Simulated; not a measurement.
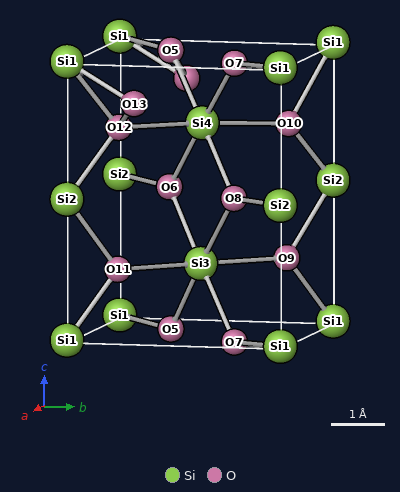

*The input geometry (ball-and-stick view of the cell of the calculation, seen slightly off an axis; atoms are numbered from 1 in the order of the input).*

**Si$_{4}$O$_{9}$: single-point calculation**

System: Si$_{4}$O$_{9}$ (defect cell, 13 atoms in the cell).
Method: DFT, PBEsol, plane waves, PAW, no spin polarisation.

Figures and captions count atoms from 1; the log counts them from 0 in places.

The input
```yaml
crystal:
  lattice:
    - [4.194347, 0.000000, 0.000000]
    - [0.000000, 4.194347, 0.000000]
    - [0.000000, 0.000000, 5.357095]
  atoms:
    - { symbol: Si, position: [0.992920, 0.993989, 0.009050] }
    - { symbol: Si, position: [0.006719, 0.997021, 0.515976] }
    - { symbol: Si, position: [0.488906, 0.496159, 0.250067] }
    - { symbol: Si, position: [0.492853, 0.504546, 0.755006] }
    - { symbol: O, position: [0.304662, 0.311009, 0.994205] }
    - { symbol: O, position: [0.308665, 0.305416, 0.504380] }
    - { symbol: O, position: [0.694734, 0.704886, 0.991486] }
    - { symbol: O, position: [0.690684, 0.701549, 0.506237] }
    - { symbol: O, position: [0.190923, 0.825784, 0.250523] }
    - { symbol: O, position: [0.187247, 0.833816, 0.732268] }
    - { symbol: O, position: [0.818942, 0.188977, 0.251894] }
    - { symbol: O, position: [0.810104, 0.191063, 0.760238] }
    - { symbol: O, position: [0.007808, 0.311741, 0.866392] }
kpoints:
  mp_grid: { grid: [3, 3, 3] }
hamiltonian:
  xc: pbesol
scf:
  occupations: { method: fermi_dirac, width: 0.01 }
  max_iter: 80
output:
  forces: true
  eigenvalues: true
  stress: true
  write_density: true
  write_potential: true
  elf: true
  volumetric_format: npy
```

Command:
```bash
dft run in.yaml --threads 8 --pin off --max-ram 13300MiB --runs-dir r --events-out ev --progress --plain
```

Log
```
Pseudopotentials: kind: paw
Functional definition: PBEsol
  exchange = pbesol_x
  correlation = pbesol_c
Crystal: 13 atoms, lattice volume = 94.245 Å³
Basis set: ecut = 420 eV, 1805 PW (Γ), exchange–correlation on 60×60×72 points (8 copies of the dense FFT grid, shifted against one another)
Bands: 48, of which v1, the nominal top of the filled ones, is band 35 counted from 1 (34 counted from 0)
Symmetry: 1 space group operations
Space group: P1 (ITA 1), of the structure as read, at distance tolerance 4.6e-5 Å
k-points: 14 of 27 (time reversal used)
Non-local potential: Si, projectors of the file, l = 0: 2, l = 1: 2, l = 2: 2
Non-local potential: O, projectors of the file, l = 0: 2, l = 1: 2, l = 2: 1
PAW form: soft (Blöchl's): semilocal exchange-correlation on the pseudo side does not see the compensation charge
PAW frozen core: Si, regenerated for the run's functional, and the local potential with it (the file was generated under x = pbe(κ = 0.804, μ = 0.2195149727645171), c = pbe(β = 0.06672455060314922))
PAW frozen core: O, regenerated for the run's functional, and the local potential with it (the file was generated under x = pbe(κ = 0.804, μ = 0.2195149727645171), c = pbe(β = 0.06672455060314922))
PAW one-centre angular grid: Si, 110 points (default); XC on 64 Gauss nodes
PAW one-centre angular grid: O, 110 points (default); XC on 64 Gauss nodes
Initial density: superposition of atomic densities (neutral atoms: chi_scale 0, normalization atom), corrected by the library's trained network
Initial wavefunctions: pseudopotential atomic-orbital guess
Functional: x = pbesol(κ = 0.804, μ = 0.12345679012345678), c = pbesol(β = 0.046)
SCF iter   1: F=—  HF=-7527.226642 eV  |F-HF|=—  |Δ(HF+E_count)|=         —  Δρ=3.11e-2  dr2=7.18e-1  ethr=1.77e-3  ⟨swp⟩=8.9  Hψ=3618  notcnv=0  defer=22
preconditioner: auto → Resta (q_TF=auto, 2.596 Å⁻¹)  ε∞=3.8  [insulator: Δε(μ)=3.911 eV  Ē_g=18.970 eV  σ=0.010 eV  W_gap=1.00  n_scr=28 (ndim 8)  ℏωp=32.0 eV  f_vac=0.000  D(μ)=0.00/eV (n_scr^D=0)  ε∞_Penn≈3.8]
SCF iter   2: F=—  HF=-7527.027989 eV  |F-HF|=—  |Δ(HF+E_count)|=   1.99e-1  Δρ=1.26e-2  dr2=6.61e-2  ethr=1.03e-3  ⟨swp⟩=3.6  Hψ=1342  notcnv=0  defer=107
SCF iter   3: F=—  HF=-7527.008950 eV  |F-HF|=—  |Δ(HF+E_count)|=   1.90e-2  Δρ=5.35e-3  dr2=1.85e-2  ethr=9.44e-5  ⟨swp⟩=2.6  Hψ=1062  notcnv=0  defer=107
SCF iter   4: F=—  HF=-7527.002440 eV  |F-HF|=—  |Δ(HF+E_count)|=   6.51e-3  Δρ=1.21e-3  dr2=1.01e-3  ethr=2.65e-5  ⟨swp⟩=3.4  Hψ=1154  notcnv=0  defer=107
SCF iter   5: F=—  HF=-7527.002200 eV  |F-HF|=—  |Δ(HF+E_count)|=   2.40e-4  Δρ=4.23e-4  dr2=1.13e-4  ethr=1.44e-6  ⟨swp⟩=2.3  Hψ=1244  notcnv=0  defer=106
SCF iter   6: F=—  HF=-7527.002182 eV  |F-HF|=—  |Δ(HF+E_count)|=   1.82e-5  Δρ=1.06e-4  dr2=8.16e-6  ethr=1.61e-7  ⟨swp⟩=2.0  Hψ=962  notcnv=0  defer=106
SCF iter   7: F=—  HF=-7527.002134 eV  |F-HF|=—  |Δ(HF+E_count)|=   4.79e-5  Δρ=4.41e-5  dr2=1.23e-6  ethr=1.17e-8  ⟨swp⟩=2.0  Hψ=986  notcnv=0  defer=106
SCF iter   8: F=-7527.002134 eV  HF=-7527.002134 eV  |F-HF|=5.12e-9  |Δ(HF+E_count)|=   2.92e-8  Δρ=9.52e-6  dr2=6.78e-8  ethr=1.43e-10  ⟨swp⟩=19.1  Hψ=6179  notcnv=0
SCF 1 converged in 8 iterations: F = -7527.002134 eV  dr2 = 6.78e-8
  greatest PAW one-centre occupation: 0.919 electrons in one spin orbital (limit 2), on the O atom at site 12 (counted from 0), in its partial waves of l = 0
```

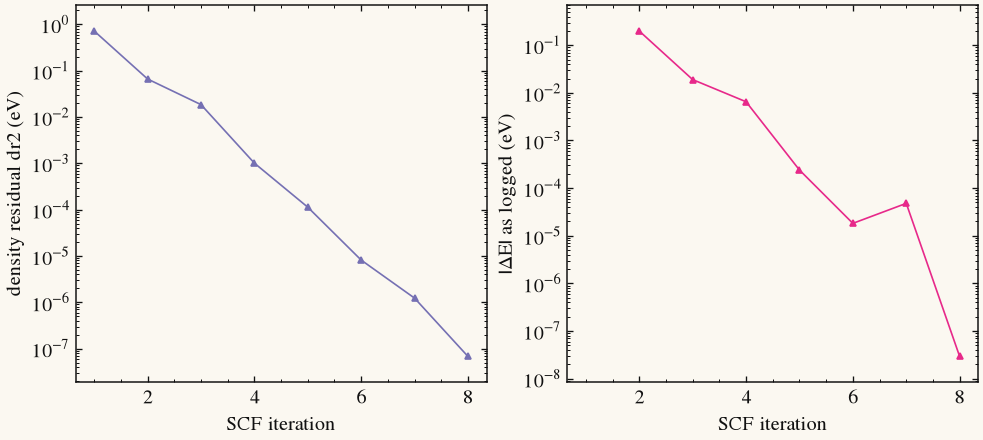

*Convergence of the self-consistent field: density residual dr2 and size of the energy change against the SCF iteration.*

The residual falls at every step.

```
SCF converged after 8 iterations
Free energy (F): -7527.002134 eV
Harris-Foulkes:  -7527.002134 eV  (|F-HF|=5.12e-9)
Internal energy: -7527.002134 eV  (E = F + TS)
E sigma→0 (E₀):  -7527.002134 eV
Fermi energy:    15.282737 eV
--- Per-component energies (eV) ---
  E_band       = 167.560697
  E_kinetic    = 1847.531167
  E_local      = -2990.408588  (includes V_loc(G=0)·N_el)
  E_nonlocal   = 537.598089
  E_hartree    = 1090.307227
  E_xc         = -897.657233
  E_vxc        = -1060.547043  (∫ρ·V_xc dr)
  E_paw        = -3380.241514  (= ΣΔE_a)
  E_vpaw       = -347.250091  (= ΣTr[D̂ρ^β])
  E_aug_tail   = 0.023134  (compensation charges beyond the density's cutoff)
  E_ewald      = -3734.598249
  E_core_change = 0.443834  (= ΣΔE_core)
  E_smearing   = -0.000000  (= −TS)
  E_closure    = -0.000000  (closes the sum)
  Σ components = -7527.002134   (vs F -7527.002134, Δ=0.00e0)
--- Forces (eV/Å), atoms counted from 1 ---
  atom   1  Si     0.93007682    -5.04181595     4.59725535
  atom   2  Si    -2.19197249     1.09226450    -7.31955814
  atom   3  Si     1.26897768     0.04112215    -0.10716363
  atom   4  Si    -1.11474820     1.02648337    -1.12184334
  atom   5  O     23.00625191     3.11662823    13.69644544
  atom   6  O     -0.10017038     0.67317359    -0.14917567
  atom   7  O     -1.05168903     0.48519208     0.73497494
  atom   8  O     -0.12607619    -0.69916213    -0.06660958
  atom   9  O      1.62723582    -2.50695059     0.29277951
  atom  10  O      3.17715900    -3.64538586     4.98582494
  atom  11  O     -1.50460231     1.01210070     2.07338144
  atom  12  O    -25.64635749    -8.07973480   -18.49953671
  atom  13  O      1.72597211    12.52601782     0.88338060
  max |Σ_I F_I| component: 1.55e-4 eV/Å
--- Stress (GPa, compression-positive) ---
      109.658635      11.451970      56.001364
       11.451963      38.243841       2.357735
       56.001360       2.357742      59.587885
  P = ⅓ Tr σ = 69.1635 GPa (691.635 kbar)
--- Band table (eV; the first three rows and the last of 14) ---
  k-point 0: bands = ["-18.7530", "-10.9009", "-9.6366", "-8.5926", "-8.1389", "-7.7143", "-6.9607", "-6.6038", "-3.7021", "-1.2213", "0.0365", "0.8154", "2.0770", "2.9631", "3.3108", "4.1817", "4.3516", "4.7800", "4.9495", "5.5571", "5.7605", "6.4263", "6.8953", "7.0356", "7.2969", "7.8007", "8.0163", "8.3663", "8.4350", "9.6802", "9.8929", "10.7296", "11.3251", "11.7019", "13.2967", "16.9531", "18.0181", "19.1885", "19.6372", "20.0728", "21.1556", "21.8079", "22.2420", "22.8701", "23.3544", "23.4241", "23.7871", "24.0983"]
  k-point 1: bands = ["-18.7487", "-10.7401", "-9.9897", "-8.7061", "-7.9035", "-7.5171", "-7.0751", "-6.6567", "-3.7336", "-1.2490", "0.3018", "0.9231", "2.1097", "2.9655", "4.0216", "4.4344", "4.5700", "4.8470", "4.9678", "5.3451", "5.8572", "6.0083", "6.3240", "6.5732", "6.6770", "6.9729", "7.3897", "8.6329", "9.1723", "9.6601", "9.9289", "10.3879", "11.3476", "12.1564", "13.5206", "17.8688", "18.8919", "19.4503", "20.2639", "20.9648", "21.5156", "21.7494", "22.0015", "22.4411", "23.0866", "23.6072", "23.9633", "24.1802"]
  k-point 2: bands = ["-18.7265", "-10.6079", "-9.7909", "-8.6885", "-8.4288", "-7.6363", "-7.0186", "-6.6471", "-3.8535", "-0.6382", "-0.2610", "1.1413", "2.0727", "2.3381", "2.9606", "3.5755", "4.2175", "4.7608", "5.3250", "5.9072", "6.2507", "6.8310", "7.0274", "7.4203", "7.7137", "7.9343", "8.4246", "8.5091", "8.6972", "8.9709", "9.6873", "10.1060", "11.2941", "11.8707", "13.4147", "18.0559", "18.6350", "19.1163", "19.8653", "19.9743", "20.6074", "21.0046", "21.4739", "22.0443", "22.9574", "23.2910", "23.6100", "24.1389"]
  k-point 13: bands = ["-18.6917", "-10.4753", "-9.5725", "-8.8666", "-8.4414", "-8.0822", "-7.3256", "-6.7248", "-3.2806", "-0.6453", "-0.0565", "0.6032", "2.1949", "2.6532", "3.3072", "4.0829", "4.4870", "5.1456", "5.4267", "5.6017", "5.9153", "6.2423", "6.4537", "7.0506", "7.3577", "8.0246", "8.4268", "8.6002", "8.9398", "9.3841", "9.6484", "10.1291", "11.2206", "11.6387", "13.5757", "18.7781", "19.0976", "19.3150", "19.6585", "21.0987", "21.3954", "21.8286", "22.1287", "22.4902", "22.9481", "23.5046", "23.7077", "23.8927"]
```

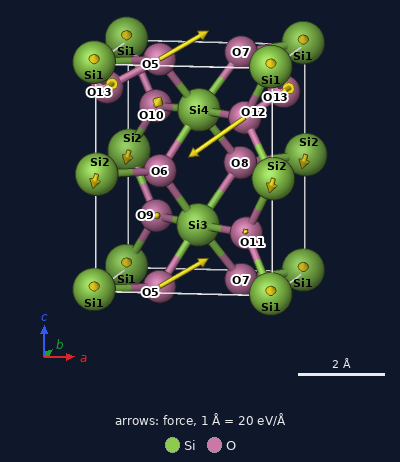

*Forces on the atoms as yellow arrows (ball-and-stick view of the cell of the calculation, seen slightly off an axis; atoms are numbered from 1 in the order of the input); the smallest are left out.*

The largest act on O12 (32.64 eV/Å); O5 (26.96 eV/Å); O13 (12.68 eV/Å). 

Results in brief

- outcome: converged
- electrons treated: 70
- free energy: −7527.0021 eV
- Fermi energy: 15.283 eV
- pressure: 69.16 GPa
- largest force (length of the vector): 32.638 eV/Å
- hardware: 8 threads of AMD EPYC, 14 GiB of memory available, shared host
- wall time: 1.5 s (CPU time 9.9 s)
- peak memory: 0.5 GiB

Notes

Settings noted for this run: iO_2+t40. The k-point mesh may be coarse for a cell of this size, so the results may not be converged.
